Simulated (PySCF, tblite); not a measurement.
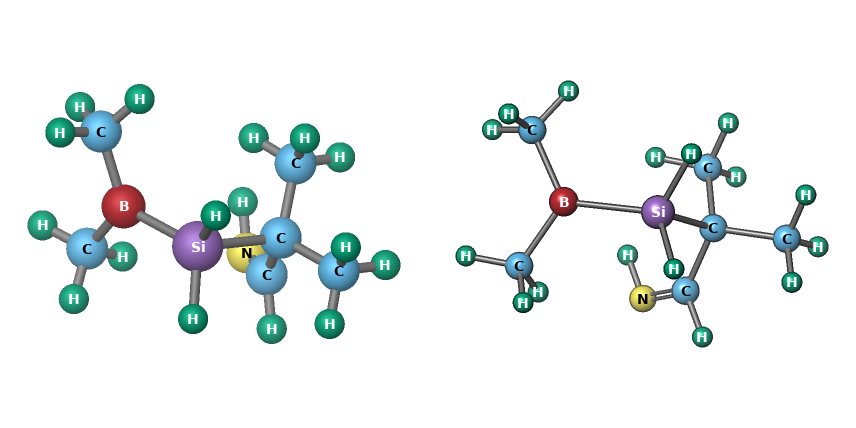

The same structure drawn twice, from different directions.

The computed structure is the end point of a GFN2-xTB optimisation. A GFN2-xTB frequency run at this geometry shows a minimum.

Question: What is the molecular formula?

Answer: C6H16BNSi, 25 atoms: 6 carbon, 16 hydrogen, 1 boron, 1 nitrogen and 1 silicon.

Question: Give a SMILES string for it.

Answer: [H]/N=C\C(C)(C)[SiH2]B(C)C

Question: Which point group does it belong to?

Answer: C1.

Question: Name functional groups in it.

Answer: Among them: imine, Si–H bond.

More results for the same structure follow; atom numbers are the same in all pictures, views and colours differ.

Shape

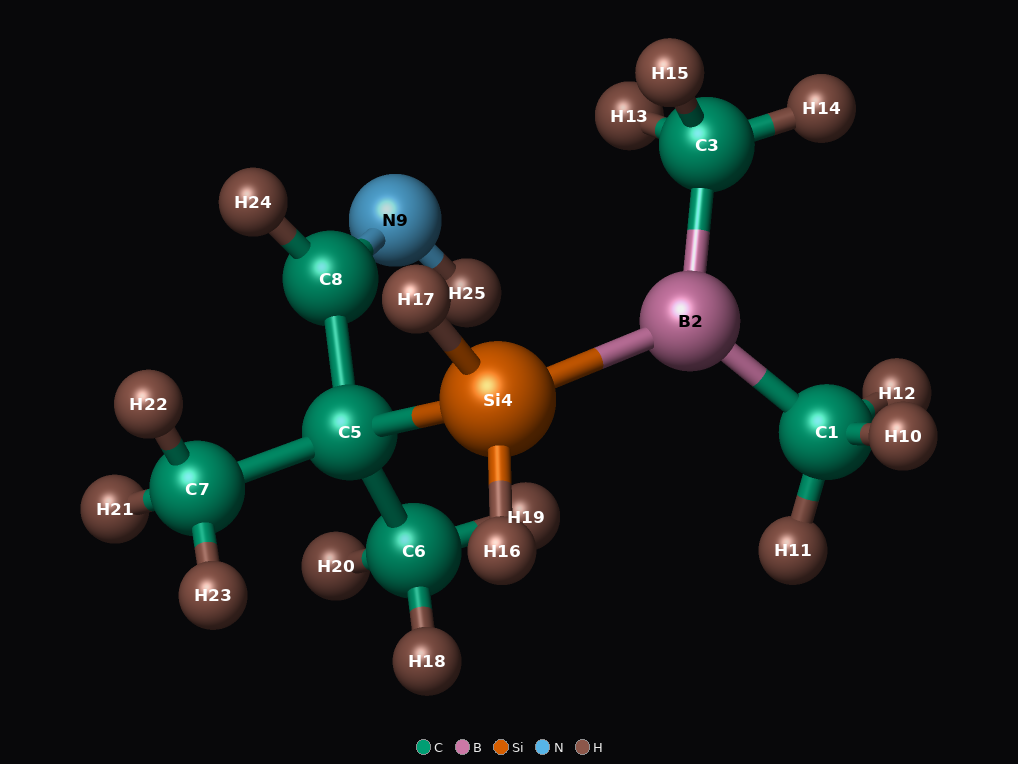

Atoms carry their numbers in the input. A GFN2-xTB frequency run at this geometry shows a minimum.

Question: What is the geometry at C3?

Answer: C3 has 4 neighbours (B2 at 1.57, H13 at 1.09, H14 at 1.09, H15 at 1.09 Å); the arrangement is tetrahedral.

Question: What is the geometry at C8?

Answer: C8 has 3 neighbours (C5 at 1.48, N9 at 1.26, H24 at 1.09 Å); the arrangement is trigonal planar.

Question: Describe the coordination of atom 5.

Answer: C5 has 4 neighbours (Si4 at 1.96, C6 at 1.53, C7 at 1.53, C8 at 1.48 Å); the arrangement is tetrahedral.

Question: Describe the coordination of atom 9.

Answer: N9 has 2 neighbours (C8 at 1.26, H25 at 1.02 Å); the arrangement is bent.

Question: What is the dihedral angle C1–B2–Si4–C5?

Answer: 95° in size, that is about perpendicular.

NMR shielding

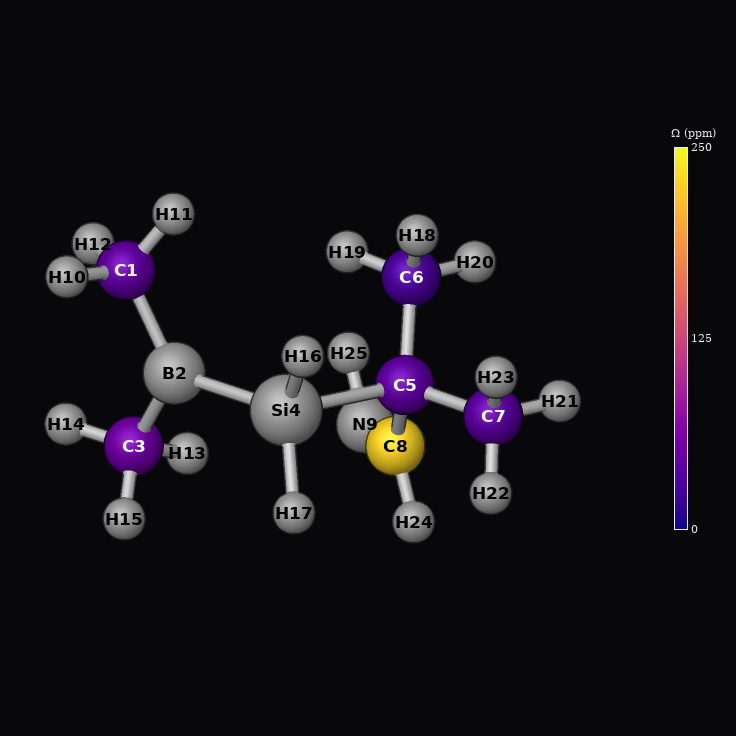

The C atoms are coloured by the span of their shielding tensor. A GFN2-xTB frequency run at this geometry shows a minimum. Level of theory: GIAO PBE0/pcSseg-1 NMR shielding, non-relativistic, gas phase (PySCF 2.14.0). Principal shieldings σ11 ≤ σ22 ≤ σ33, span Ω = σ33 − σ11, skew κ = 3(σiso − σ22)/Ω.

Question: Which C atom has the most anisotropic shielding?

Answer: C8, with a span of 228 ppm.

Give the shielding tensors of the C atoms.

| atom | σ11 | σ22 | σ33 | σiso | Ω | κ |
| --- | --- | --- | --- | --- | --- | --- |
| C1 | 133.2 | 170.4 | 179.3 | 160.9 | 46.1 | −0.62 |
| C3 | 126.0 | 169.4 | 180.9 | 158.8 | 54.9 | −0.58 |
| C5 | 118.9 | 154.3 | 164.3 | 145.8 | 45.4 | −0.56 |
| C6 | 150.5 | 162.6 | 183.1 | 165.4 | 32.6 | 0.26 |
| C7 | 141.8 | 149.7 | 185.4 | 159.0 | 43.6 | 0.64 |
| C8 | −116.7 | 13.3 | 111.5 | 2.7 | 228.2 | −0.14 |

Shieldings and span in ppm.

Electronic properties

A GFN2-xTB frequency run at this geometry shows a minimum. Method: PBE0/pcSseg-1, gas phase (PySCF 2.14.0).

Question: Give the HOMO energy (Kohn–Sham orbital) at this level.

Answer: −7.18 eV.

Question: What is the dipole moment?

Answer: 2.14 D.

Question: Give the LUMO energy (Kohn–Sham orbital) at this level.

Answer: −1.70 eV.

Quadrupole coupling

A GFN2-xTB frequency run at this geometry shows a minimum. Electric field gradients from the ground-state density, PBE0/pcSseg-1 (PySCF 2.14.0), non-relativistic apart from any core potentials.

Give the largest field-gradient component, the quadrupole coupling constant and the asymmetry for 11B at B2 (Q = 40.59 mb), 14N at N9 (Q = 20.44 mb).

```
atom  V_zz (a.u.)  e²qQ/h (MHz)     η
  B2        0.591          5.64  0.08
  N9       −0.939         −4.51  0.30
```

Charges

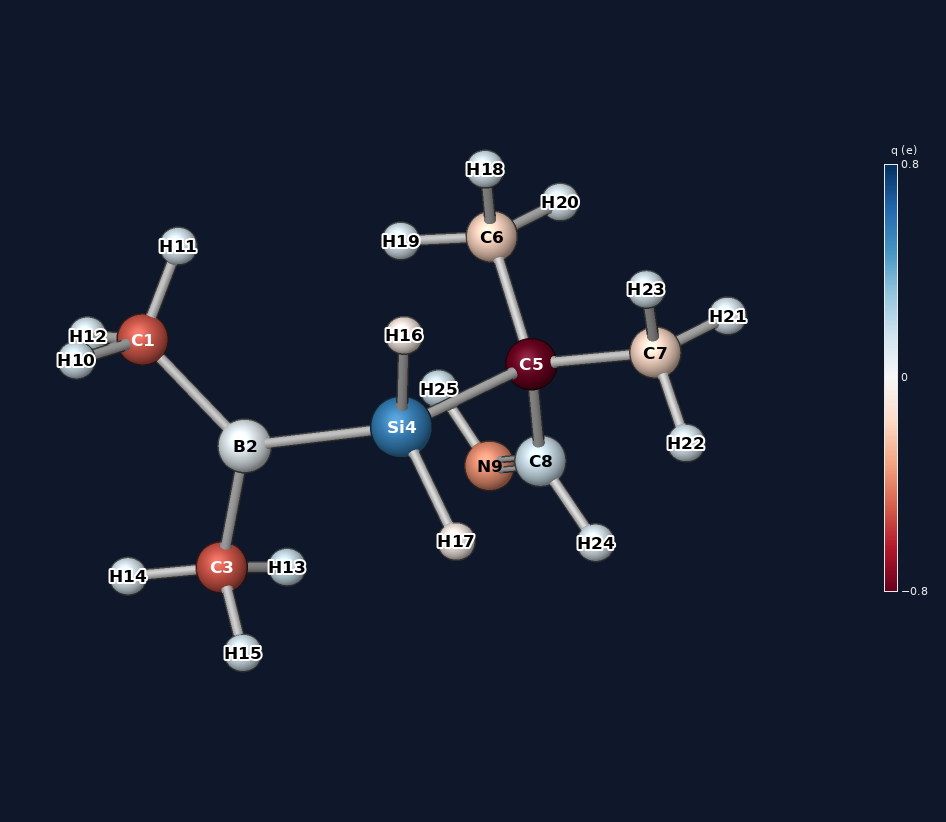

Atoms are coloured by their Mulliken charges. A GFN2-xTB frequency run at this geometry shows a minimum. Level of theory: PBE0/pcSseg-1, gas phase (PySCF 2.14.0).

Give the Mulliken charges atom by atom.

| atom | value (e) |
| --- | --- |
| C1 | −0.50 |
| B2 | 0.07 |
| C3 | −0.51 |
| Si4 | 0.54 |
| C5 | −0.78 |
| C6 | −0.17 |
| C7 | −0.15 |
| C8 | 0.16 |
| N9 | −0.36 |
| H10 | 0.15 |
| H11 | 0.13 |
| H12 | 0.13 |
| H13 | 0.17 |
| H14 | 0.12 |
| H15 | 0.14 |
| H16 | −0.06 |
| H17 | −0.05 |
| H18 | 0.13 |
| H19 | 0.12 |
| H20 | 0.12 |
| H21 | 0.12 |
| H22 | 0.12 |
| H23 | 0.12 |
| H24 | 0.11 |
| H25 | 0.16 |

Mulliken values depend strongly on the basis set and can even reverse the polarity of a bond. The geometry is semi-empirical. Around B, Si such bond lengths and angles can be off by a tenth of an ångström or more and by several degrees, and values that hang on the shape move with them.

Wall-clock with 25 atoms in the input: PBE0/pcSseg-1 NMR shielding in PySCF, 2.1 min, on one thread of Arm Neoverse N1. The hosts were shared with other jobs, which can slow a run.
